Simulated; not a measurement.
# Relaxation around an F interstitial in InP

An F interstitial in InP, a crystal with space group F4̄3m: charge state −1, in a supercell of 55 atoms. The atoms were relaxed with r²SCAN.

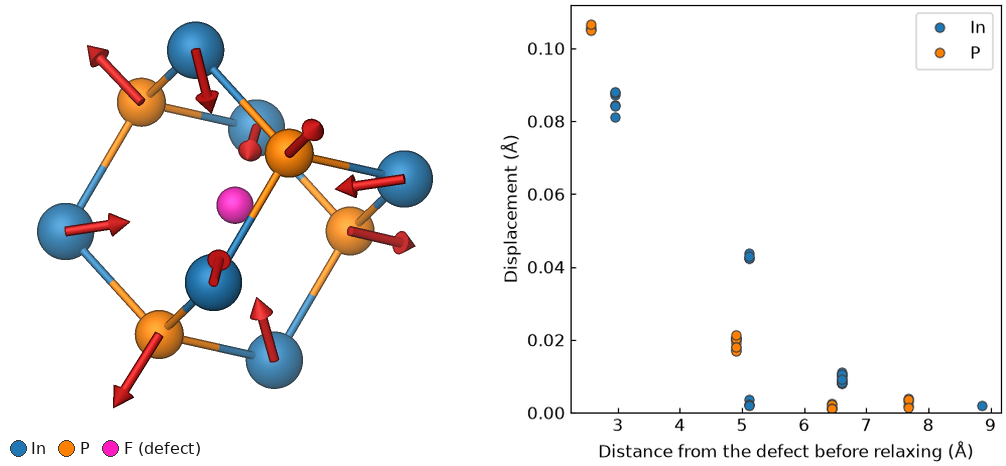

Left: the surroundings of the defect before relaxing, with arrows 14 times as long as the displacements. Right: how far each other atom moves.

The nearest neighbours of the F atom are four P. Their distance from it grows from 2.56 to 2.66 Å on average. The largest displacement of another atom is 0.11 Å; beyond 6.3 Å, half the shortest distance between a defect and its periodic image, no atom moves by more than 0.02 Å.

Measured cost: 12 min on 4 threads of Arm Neoverse V1, shared host (relaxation of atoms, r2SCAN, In27P27F, 55 atoms, charge -1, k-mesh 2×2×2, cutoff 500 eV).
